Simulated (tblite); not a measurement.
## C$_{2}$H$_{9}$AlO: molecular dynamics

- system: C$_{2}$H$_{9}$AlO, SMILES C[O+](C)[AlH3-]
- method: GFN2-xTB Langevin dynamics, gas phase (tblite 0.8.0)

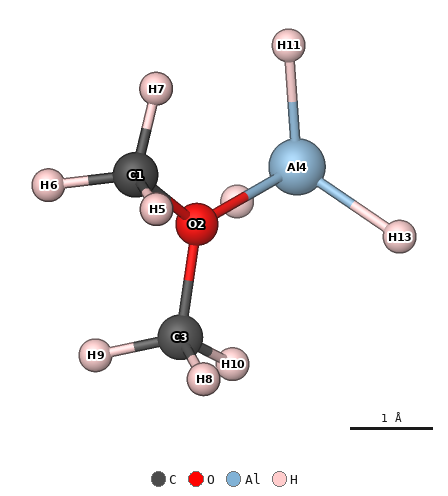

**Figure 1.** The structure as given in the input (ball-and-stick view, seen at a tilt; atoms are numbered from 1 in the order of the input). Sticks mark near contacts. Bond lengths as drawn: Al–H 1.58 Å, Al–O 1.89 Å, C–H 1.09 Å and C–O 1.41 Å.

Results in brief:

- outcome: finished
- mean temperature over the second half: 636 K
- trajectory: 41 frames kept, 1000 fs
- hardware: 1 CPU thread, shared host
- wall time: 26 s
- peak memory: 0.19 GiB

The input:
```
{"job": {"kind": "md", "xc": "GFN2-xTB", "basis": "xTB", "temperature": 600, "steps": 2000, "every": 50}, "charge": 0, "multiplicity": 1}
C     -0.291180     1.501713    -0.025664
O     -0.025094     0.117577    -0.001874
C     -1.165496    -0.686663     0.194022
Al     1.580433    -0.855371    -0.188068
H     -0.725519     1.828347     0.923741
H     -0.972429     1.750071    -0.844692
H      0.666906     1.995061    -0.181541
H     -1.638951    -0.462969     1.153865
H     -1.886112    -0.544022    -0.615940
H     -0.811306    -1.718287     0.191839
H      2.513697     0.399612    -0.377592
H      1.184457    -1.721159    -1.446574
H      1.566204    -1.603424     1.200749
```

The first line tells a small driver script what to run in tblite; the rest is the geometry in Å.

Command:
```bash
OMP_NUM_THREADS=1 python <driver script> task.json out
```

The program's output:
```
t/fs     T/K      E/eV
    0.0   500.1   -381.82064
   25.0   303.8   -381.43066
   50.0   265.3   -381.20026
   75.0   378.7   -381.28534
  100.0   401.5   -381.24610
  125.0   480.1   -381.27501
  150.0   546.1   -381.28642
  175.0   395.3   -381.15516
  200.0   277.6   -381.01977
  225.0   444.1   -381.19349
  250.0   556.7   -381.08539
  275.0   372.7   -380.89940
  300.0   488.0   -381.02816
  325.0   418.0   -380.92555
  350.0   563.8   -381.08033
  375.0   565.2   -380.83056
  400.0   541.2   -380.90933
  425.0   510.2   -380.59310
  450.0   580.7   -380.88491
  475.0   541.2   -380.97428
  500.0   702.3   -381.31735
  525.0   450.6   -381.14430
  550.0   577.3   -381.14620
  575.0   491.0   -380.89494
  600.0   484.0   -380.86985
  625.0   620.7   -380.88074
  650.0   628.1   -380.75934
  675.0   617.7   -380.95485
  700.0   792.4   -380.89409
  725.0   519.1   -380.74738
  750.0   595.1   -380.90970
  775.0   562.7   -380.51456
  800.0   717.6   -380.71632
  825.0   828.3   -380.91143
  850.0   660.4   -380.66345
  875.0   888.7   -380.54723
  900.0   777.2   -380.72276
  925.0   648.5   -380.72677
  950.0   639.3   -380.73923
  975.0   602.8   -380.45482
 1000.0   546.8   -380.72313
```

Trajectory as extended XYZ (Å, eV, eV/Å), 16 of the 41 frames kept, from step=0 to step=40:
```
13
Properties=species:S:1:pos:R:3:forces:R:3 step=0 time_fs=0.0 energy=-381.82064 temperature=500.1
C    -0.2912    1.5017   -0.0257   -0.0011  -0.0006  -0.0015
O    -0.0251    0.1176   -0.0019   -0.0014   0.0068   0.0005
C    -1.1655   -0.6867    0.1940    0.0052   0.0019  -0.0011
Al    1.5804   -0.8554   -0.1881    0.0038   0.0072  -0.0033
H    -0.7255    1.8283    0.9237    0.0009   0.0019  -0.0034
H    -0.9724    1.7501   -0.8447   -0.0009   0.0039   0.0026
H     0.6669    1.9951   -0.1815   -0.0007  -0.0060   0.0011
H    -1.6390   -0.4630    1.1539    0.0003   0.0004   0.0054
H    -1.8861   -0.5440   -0.6159    0.0009   0.0002  -0.0031
H    -0.8113   -1.7183    0.1918    0.0006  -0.0049  -0.0006
H     2.5137    0.3996   -0.3776   -0.0082  -0.0031   0.0007
H     1.1845   -1.7212   -1.4466    0.0020  -0.0029   0.0017
H     1.5662   -1.6034    1.2007   -0.0016  -0.0047   0.0012
13
Properties=species:S:1:pos:R:3:forces:R:3 step=3 time_fs=75.0 energy=-381.28534 temperature=378.7
C    -0.6150    1.5326   -0.0045    1.1630   0.2148  -1.7584
O    -0.1683    0.1890    0.1025   -1.2205  -0.8829   0.3997
C    -1.2510   -0.8135    0.2619   -0.3500   2.9777  -1.0881
Al    1.4257   -0.7104   -0.0715    0.4036  -0.7614   1.1267
H    -1.2723    1.7597    0.8293    0.4268   0.4970   0.1527
H    -1.1636    1.7222   -0.9694    0.0566  -0.4932   0.7147
H     0.3596    2.1277   -0.1949   -1.4839  -0.6517   1.1128
H    -1.8343   -0.6233    1.1710    0.3819  -0.1496  -0.0977
H    -1.8920   -0.6385   -0.6251   -0.0790  -0.2299   0.3979
H    -0.8519   -1.7769    0.1758    0.8134  -1.1623   0.2646
H     2.4427    0.4226   -0.0334    0.1801   0.5371  -0.2984
H     1.0518   -1.4870   -1.3900    0.0326  -0.1008  -0.0450
H     1.5016   -1.5117    1.4423   -0.3248   0.2052  -0.8814
13
Properties=species:S:1:pos:R:3:forces:R:3 step=5 time_fs=125.0 energy=-381.27501 temperature=480.1
C    -0.6575    1.5108    0.2797   -1.1063  -1.5063  -0.8826
O    -0.3810    0.1094    0.1363    2.0565   0.8516   0.0672
C    -1.4180   -0.7741    0.1420    1.7009  -2.4183   0.9226
Al    1.4080   -0.6899   -0.0207    0.5435  -0.3427   0.1327
H    -1.2371    1.7182    1.1537    0.1511   0.0763   1.1234
H    -1.3447    1.7704   -0.5207    0.2513   0.4523  -0.6326
H     0.3171    1.9268    0.2192    0.5103   0.7980   0.0574
H    -1.9622   -0.6908    1.0340   -0.9794  -0.0450   1.4861
H    -2.0416   -0.7233   -0.6660   -1.6512   0.4604  -2.3240
H    -0.9279   -1.8095    0.0978   -0.4742   1.0548   0.1883
H     2.2431    0.6848    0.1498   -0.3553  -0.2292   0.0997
H     1.4390   -1.3558   -1.4314   -0.3128   0.1908  -0.2059
H     1.5390   -1.9309    1.0405   -0.3343   0.6575  -0.0324
13
Properties=species:S:1:pos:R:3:forces:R:3 step=8 time_fs=200.0 energy=-381.01977 temperature=277.6
C    -0.8333    1.4688    0.5785   -0.9054  -1.2161   1.9684
O    -0.6358    0.1848    0.0578    0.7131  -1.1808   0.3583
C    -1.6982   -0.7153   -0.0522    0.5158  -2.1939  -1.1699
Al    1.2384   -0.6751    0.0761   -0.6098  -0.4161   1.0052
H    -1.2662    1.3351    1.6442    0.2593   0.5966  -1.4442
H    -1.4701    2.0707   -0.0649    0.1480   0.1927   0.1065
H     0.1951    1.7312    0.6970    0.4510   1.1671  -0.0351
H    -2.3299   -1.0347    0.7844    0.3440   0.9933   0.3942
H    -2.3119   -0.4134   -0.8992   -0.3207  -0.1011  -0.0392
H    -1.1677   -1.7206   -0.3164   -0.6955   1.4323   0.0404
H     1.9753    0.6292    0.0509    0.4198   0.7673  -0.4194
H     0.9131   -1.5374   -1.2251    0.1427   0.0002   0.2743
H     1.4976   -1.2293    1.6895   -0.4622  -0.0415  -1.0396
13
Properties=species:S:1:pos:R:3:forces:R:3 step=11 time_fs=275.0 energy=-380.89940 temperature=372.7
C    -1.1468    1.4177    0.7803    0.2161  -1.9678  -1.3223
O    -0.7942    0.0179    0.3660   -2.0202   1.0579  -0.1932
C    -1.9265   -0.7834   -0.0515    0.0757  -0.9740  -0.0001
Al    0.8510   -0.7497    0.3714    0.6972   1.8803   0.9614
H    -1.7974    1.2194    1.6257   -0.1849   0.8543  -0.0408
H    -1.5545    1.9178   -0.1140   -0.3569  -0.1922   0.6267
H    -0.2130    1.9219    1.0106    0.0156  -0.2947   0.3387
H    -2.8324   -0.7931    0.5833    0.5886   0.8137  -0.0855
H    -2.2164   -0.8667   -1.1073    0.0850   1.6914  -0.0677
H    -1.5977   -1.8074   -0.0118    0.8334  -0.7841   0.8255
H     1.4570    0.5341    1.2522   -0.0349  -0.5952  -0.2263
H     1.1076   -0.7531   -1.0652    0.3648  -0.0241  -1.6585
H     0.6663   -2.0747    0.9448   -0.2795  -1.4656   0.8421
13
Properties=species:S:1:pos:R:3:forces:R:3 step=13 time_fs=325.0 energy=-380.92555 temperature=418.0
C    -1.3922    1.2534    1.0489    1.6810  -0.0518   0.8457
O    -1.0400    0.0642    0.3864    0.6377  -0.1974   0.7009
C    -2.1657   -0.6273    0.0912   -2.5808  -3.0924  -1.6787
Al    0.7451   -0.6772    0.4072    0.7563  -0.9619  -0.6045
H    -2.0625    0.9788    1.9083    0.5874   0.8336  -0.7118
H    -1.7281    2.0210    0.3674   -0.7524   0.0482  -0.1151
H    -0.3705    1.5665    1.3470   -0.5301   0.3601   0.6620
H    -3.0544   -0.4704    0.7545    0.9684  -0.1220   0.0113
H    -2.5315   -0.4007   -0.9039   -0.2025   0.7254  -0.5764
H    -2.0553   -1.7706   -0.0594    0.5828   1.4208   0.9373
H     1.6288    0.1464    1.3794   -0.2321   0.4894   0.1118
H     1.2598   -0.5622   -1.2321   -0.6454  -0.0232   0.8922
H     0.4927   -2.1694    1.0941   -0.2703   0.5714  -0.4747
13
Properties=species:S:1:pos:R:3:forces:R:3 step=16 time_fs=400.0 energy=-380.90933 temperature=541.2
C    -1.4369    1.2587    1.4700   -1.2214   3.1557  -0.5335
O    -1.1079    0.0795    0.8292    1.1157   0.8283   0.3870
C    -2.0115   -0.5840    0.0643   -2.4032  -0.0694  -2.1869
Al    0.5200   -0.8353    0.6218    0.3132   0.5400   1.1294
H    -2.3760    1.3490    2.0369   -0.0081  -1.1721   0.1002
H    -1.6508    2.1517    0.7131    0.9749  -1.5148   0.8699
H    -0.6453    1.5633    2.1756   -0.0420  -0.3358  -0.6764
H    -2.4969   -1.3374    0.6768   -0.6864   0.0409  -0.1693
H    -2.7496   -0.0213   -0.6817    0.9349  -0.1645   2.2076
H    -1.4834   -1.0808   -0.7273    0.9582  -0.8789  -0.1936
H     1.1978    0.3060    1.6907   -0.1080  -0.7502  -0.4573
H     0.8040   -0.6661   -0.8695    0.0965   0.0780  -0.5074
H     0.0677   -2.3064    1.0617    0.0758   0.2428   0.0302
13
Properties=species:S:1:pos:R:3:forces:R:3 step=19 time_fs=475.0 energy=-380.97428 temperature=541.2
C    -1.4684    1.0951    1.6643   -3.1159  -0.6129   1.0917
O    -0.9737    0.0046    0.9842    1.1601  -1.0546  -1.2811
C    -1.8355   -1.0292    0.5326    2.6521  -0.8978   0.7714
Al    0.8221   -1.1566    0.9478   -0.1942   1.1050  -0.4394
H    -2.5739    1.2900    1.4323    1.2658  -0.1178  -0.1931
H    -0.9155    1.9687    1.5074    0.9244   1.0277  -0.4760
H    -1.4888    0.8611    2.7316    0.1794   0.1428   0.3228
H    -2.4550   -1.3397    1.3241   -1.0315  -0.4388   0.8526
H    -2.3245   -0.9332   -0.3853   -0.8736   0.9812  -1.2238
H    -1.0533   -1.8341    0.3440   -0.9098   0.2480   0.1731
H     1.5956   -0.0116    1.8330   -0.2310  -0.4729  -0.3765
H     0.7308   -1.0788   -0.7372    0.2283  -0.0822   0.8033
H     0.6027   -2.5788    1.6188   -0.0541   0.1722  -0.0250
13
Properties=species:S:1:pos:R:3:forces:R:3 step=21 time_fs=525.0 energy=-381.14430 temperature=450.6
C    -1.1298    0.8164    1.5138    1.2108   1.1244   0.8793
O    -0.8261   -0.3837    0.8962   -1.0080  -0.8536  -0.2426
C    -1.9752   -1.1696    0.4697    0.1644   2.3367  -0.6433
Al    0.8675   -0.9436    1.0832    0.8040  -0.3429  -0.0825
H    -1.3965    1.6330    0.8224    0.2969  -0.2762  -0.0201
H    -0.1545    1.0478    2.0872   -1.4617   0.1326  -0.7876
H    -1.9431    0.7247    2.2178   -0.2286  -0.1265   0.4424
H    -2.7712   -0.8398    1.1819    0.0258  -0.4118  -1.0295
H    -2.1018   -0.8218   -0.6336   -0.4763  -1.0512   1.7524
H    -1.8128   -2.2260    0.6218    0.4066  -0.0781  -0.3367
H     1.7027    0.3581    1.4522   -0.0363  -0.1181   0.1469
H     1.0476   -1.2773   -0.4612   -0.0004  -0.3560   0.1624
H     0.4768   -1.9900    2.2613    0.3029   0.0208  -0.2411
13
Properties=species:S:1:pos:R:3:forces:R:3 step=24 time_fs=600.0 energy=-380.86985 temperature=484.0
C    -1.7199    0.8275    1.1411   -1.7457  -3.5965   0.6546
O    -0.9718   -0.4286    0.9435    0.3707   0.4193   1.1413
C    -1.5849   -1.4935    0.1915    0.3648  -0.1303   2.5587
Al    1.0338   -0.7724    1.2807   -1.0147   0.4320   0.8541
H    -1.5670    1.3861    0.2894    0.0161   1.4123  -1.5732
H    -1.5015    1.3145    2.0478    1.2370   0.4302   0.8742
H    -2.7984    0.5389    1.3298    0.7151   0.2294  -0.7413
H    -2.3917   -2.0378    0.7609    0.4940   0.8073  -0.3356
H    -1.9367   -1.0121   -0.6566   -0.7322   0.0754  -1.9400
H    -0.7720   -2.2173    0.0830   -0.1197   0.2324  -0.4525
H     1.1650    0.5688    2.3329    0.0655  -0.6394  -0.8753
H     1.2345   -1.1372   -0.1867    0.4081   0.6073  -0.7582
H     1.1046   -2.1751    1.8904   -0.0590  -0.2794   0.5933
13
Properties=species:S:1:pos:R:3:forces:R:3 step=27 time_fs=675.0 energy=-380.95485 temperature=617.7
C    -2.1144    0.4836    1.1480   -0.9872  -1.6636   0.4737
O    -1.0286   -0.3595    0.8511    1.5551  -1.7111  -1.4073
C    -1.2025   -1.4819   -0.1030   -3.2038   2.8821   0.6206
Al    0.7772   -0.2978    1.7552    0.7220   0.1751  -1.7845
H    -2.7941    0.7253    0.2998    0.3947  -0.6142   0.4244
H    -1.6002    1.3715    1.3981    0.0567   1.0905   0.8341
H    -2.6348   -0.0474    2.0284    0.1127   1.2871  -1.1978
H    -1.8835   -2.1762    0.3756   -0.5300  -0.1776  -0.0938
H    -1.6785   -1.0213   -1.0368    0.7695  -0.8569   0.9835
H    -0.3353   -2.0051   -0.2592    2.2928  -0.4873  -0.4299
H     0.2185    0.7365    2.6793   -0.2250   0.4610   0.8847
H     1.6721    0.4105    0.4376   -0.5924  -0.5464   0.7081
H     1.2765   -1.7553    2.1497   -0.3652   0.1614  -0.0158
13
Properties=species:S:1:pos:R:3:forces:R:3 step=29 time_fs=725.0 energy=-380.74738 temperature=519.1
C    -1.9028    0.4723    0.7992   -0.4242  -0.1681  -1.1130
O    -0.9037   -0.5625    0.8837   -1.7531   0.9221  -0.8208
C    -1.0033   -1.1964   -0.3251    2.8507  -1.8802  -3.4346
Al    0.3907   -0.0613    2.1191   -0.4118  -1.1602   1.0885
H    -2.5173    0.5194   -0.1456    0.9758  -0.4236   0.4196
H    -1.3765    1.3880    0.8427    0.2900   1.1798   0.5325
H    -2.6633    0.3480    1.5104   -0.5821  -0.0275   1.6258
H    -1.8381   -1.8669   -0.5221   -0.3431  -0.0267   0.7539
H    -1.0116   -0.4820   -1.2152    0.1675  -0.4692   1.0543
H    -0.0393   -1.8517   -0.5683   -1.5818   1.1191   0.9542
H    -0.5713    0.1529    3.5869    0.5647  -0.0430  -1.0815
H     0.9481    1.1539    1.3883    0.2310   0.5806  -0.1627
H     1.0933   -1.5046    1.8676    0.0162   0.3970   0.1840
13
Properties=species:S:1:pos:R:3:forces:R:3 step=32 time_fs=800.0 energy=-380.71632 temperature=717.6
C    -1.9933    0.3794    0.4537   -2.5811   1.7396  -0.8742
O    -0.8604   -0.3380    0.8116   -0.5318  -0.1951  -1.3534
C    -0.7000   -1.4664   -0.0098   -2.6379   0.0470  -0.9760
Al    0.0102   -0.1553    2.3541    0.1756   1.0717   1.5069
H    -2.6750   -0.1885   -0.2289    0.6803   0.0996   0.3302
H    -1.8977    1.4014   -0.0598    0.7962  -1.2911   0.5876
H    -2.6685    0.6029    1.3068    0.7824  -0.2260   0.1565
H    -1.6694   -2.0482   -0.2433    1.2357   0.3904   1.3185
H    -0.4258   -1.2058   -0.9783    0.5495   1.2955  -2.2612
H     0.1212   -2.0058    0.2716    1.5942  -1.8283   1.6675
H    -1.1072   -0.9278    3.0322   -0.4743  -0.6293   0.7021
H    -0.0919    1.4118    2.6346   -0.0378  -0.0820  -0.3679
H     1.4303   -0.6961    2.3887    0.4491  -0.3920  -0.4364
13
Properties=species:S:1:pos:R:3:forces:R:3 step=35 time_fs=875.0 energy=-380.54723 temperature=888.7
C    -2.0791    0.3101    0.1188    1.4792   1.7059   1.3190
O    -1.0914   -0.3598    0.9929   -1.2915   0.7828  -0.4992
C    -0.6127   -1.5664    0.5023    1.6424  -0.5770  -3.9798
Al   -0.0036   -0.0676    2.6409   -0.0626  -1.1862   0.8871
H    -3.0741   -0.1164    0.3142    0.4100   0.3907  -0.1368
H    -1.7559    0.2192   -0.9223   -0.1739  -0.1648   0.1510
H    -1.9784    1.4765    0.3844   -0.5720  -2.4664  -0.3250
H    -0.2910   -2.1441    1.3518    0.2275  -0.2747   0.0801
H    -1.2637   -2.2183   -0.2550    0.5452   1.4843   1.9263
H     0.3311   -1.2931   -0.2441   -1.6554  -0.7892   1.7139
H    -0.6383   -1.5843    3.3218    0.1371   1.0222  -0.3074
H    -0.5072    1.3349    3.2255    0.0272  -0.2915  -0.4611
H     1.6066   -0.3647    2.4583   -0.7131   0.3640  -0.3680
13
Properties=species:S:1:pos:R:3:forces:R:3 step=37 time_fs=925.0 energy=-380.72677 temperature=648.5
C    -1.8822    0.3548    0.2798    1.6072  -0.6178   0.4359
O    -0.8840   -0.4614    0.9949   -0.6960  -1.2273  -1.7834
C    -0.7188   -1.8994    0.4213    2.4571   4.0754   0.1040
Al   -0.3597   -0.2357    2.7136   -0.4767  -1.3598   1.4954
H    -2.8558   -0.0587    0.4950   -0.3017   0.3114   0.0457
H    -1.6705    0.3655   -0.7867    0.0308  -0.2791  -0.1898
H    -1.6839    1.3710    0.6240   -0.4834  -0.1328   0.3509
H     0.4162   -2.0323    0.3491   -1.6774   0.0756  -0.3039
H    -1.1013   -2.4793    1.1573   -1.0118  -1.9901   2.0572
H    -1.3076   -1.8758   -0.4505   -0.1014  -0.3802  -1.1908
H    -1.0334   -1.6547    3.4770   -0.0168   0.7817  -0.6456
H    -0.8439    1.1604    2.9547   -0.6172   0.8632  -0.0386
H     1.0900   -0.3584    2.9566    1.2872  -0.1201  -0.3370
13
Properties=species:S:1:pos:R:3:forces:R:3 step=40 time_fs=1000.0 energy=-380.72313 temperature=546.8
C    -1.5104    0.2824    0.0982    2.9603  -1.2766   0.7187
O    -0.9725   -0.7974    0.9795   -0.6271   1.4794  -0.0479
C    -0.7810   -2.1456    0.4632   -0.2992   1.5254   2.4932
Al   -0.7186   -0.3430    2.7702    1.8913   1.3248  -0.0480
H    -2.5334    0.1286   -0.1223   -0.9207   0.1022   0.0681
H    -0.8852    0.1695   -0.8166   -0.5017   0.5793   0.2599
H    -1.2040    1.1869    0.6919   -0.7460  -0.6633  -0.7242
H    -0.8633   -1.9115   -0.5525    0.7352  -1.0290  -1.7259
H     0.1523   -2.4167    1.0273   -0.6792  -0.2529  -1.2772
H    -1.6272   -2.7349    0.8346    0.2126  -0.1966  -0.2376
H    -1.8906   -1.1780    3.1196   -1.1227  -0.4507   0.7357
H    -0.5344    1.4193    2.7586   -0.4851  -1.0820  -0.0634
H     0.7465   -0.9568    3.0805   -0.4175  -0.0599  -0.1514
```

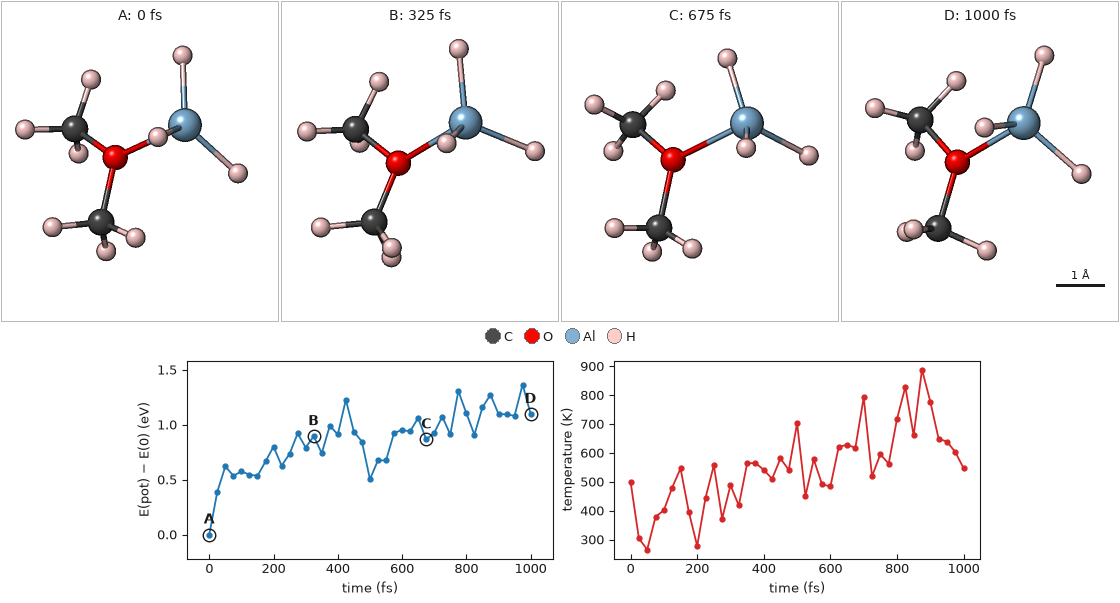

**Figure 2.** Frames of the molecular dynamics (ball-and-stick, seen at a tilt) above the curves, on which the letters mark them. The trajectory kept here has 41 frames over 1000 fs. The temperature starts at 500 K, ranges from 265 to 889 K and averages 636 K over the second half. The potential energy ends 1.098 eV above its first value. After an unweighted best fit of the last frame on the first, the root-mean-square displacement is 1.34 Å, and H13 has moved furthest (2.33 Å).
